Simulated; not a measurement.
# Ta2NOS MXene under honeycomb BP, AB: dipole of the cell against applied field, fitted and tested on a withheld row

System: Ta2NOS MXene under honeycomb BP, AB, 1 S, 2 Ta, 1 N, 1 O, 1 P and 1 B in the cell. Cell as run: a = 3.195, b = 3.195, c = 26.213 Å, angles 90.0, 90.0, 120.0°, 7 atoms. From the study “Stack of Ta2NOS MXene under honeycomb BP, shifted by a third of the diagonal in a perpendicular field”.

Method: plane-wave DFT, PBE-D3(BJ), built-in PAW; response to a field along the normal, atoms held. The program's warnings: xc potential rough in thin density. There is no gap over 0.03 eV, with or without the field. The first relaxation ran with spin and lost its moment, and the later runs have none; other magnetic states were not tried. Spin-orbit coupling is left out, which matters for the bands of elements this heavy.

Computed values, one withheld:

```csv
applied field (V/Å),dipole of the cell (e·Å)
-0.05,-0.0224
0,0.0009
0.05,?
0.1,0.0497
0.2,0.0995
0.3,0.1493
```

Choose a law, fit it, and give the withheld dipole of the cell (applied field = 0.05 V/Å).

**Law.** In a weak field the induced dipole is proportional to the field, so the points should lie on a straight line whose intercept is the permanent dipole. In symbols, p = c0 + c1 F, with dipole of the cell in e·Å.

**Fit.** Least squares on 5 rows: the means are 0.11 for F and 0.0554 for the value; the sums about the means are Sxx = 0.082 and Sxy = 0.04031. So c1 = Sxy/Sxx = 0.491585 and c0 = 0.0554 − c1 × 0.11 = 0.0013256.

```csv
applied field (V/Å),computed,fit,computed − fit
-0.05,-0.0224,-0.02325,0.00085
0,0.0009,0.00133,-0.00043
0.1,0.0497,0.05048,-0.00078
0.2,0.0995,0.09964,-0.00014
0.3,0.1493,0.14880,0.00050
```

The slope, 0.492 e Å²/V, is the response of the cell; times 14.40 eV Å it is a polarisability volume α of 7.08 Å³. Over the cell's area of 8.842 Å², 4πα/A = 10.1 Å, which in a slab model is d (1 − 1/ε).

**Prediction.** At applied field = 0.05 V/Å the law predicts 0.02590 e·Å. The computed value is 0.0250 e·Å, 0.00090 below the prediction. The row lies between fitted rows, so this is an interpolation. The miss is 1.5 times the rms residual of the fit, 0.00060.

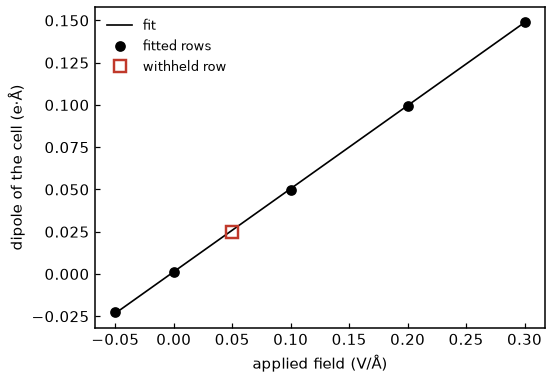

The rows, the fitted law and the withheld row.

Wall times in the study that this comes from, which may hold more runs than are used here (PBE-D3(BJ), Ta2BPSNO, 7 atoms, k-mesh 18×18×1, cutoff 420 eV), all on 4 threads of Intel Xeon Platinum 8375C at 2.90GHz (Ice Lake), shared host:

| run | runs | wall time |
| --- | --- | --- |
| SCF, bands and DOS | 2 | 33 to 34 s each |
| SCF and bands | 4 | 13 to 17 s each |

[Logs are printed without paths, hosts, clocks, repeated set-up lines and the standing remarks that a program may print on its own settings, such as how far it seeks lower states.]

[Hosts, paths, dates, database ids (printed as entryN), source tags and the programs' standing remarks are cut or masked in the printed files.]

[Maps of the electrostatic potential energy from the program leave out the sawtooth potential of an applied field or a dipole correction, so their vacuum need not be flat; planar profiles and work functions include it.]
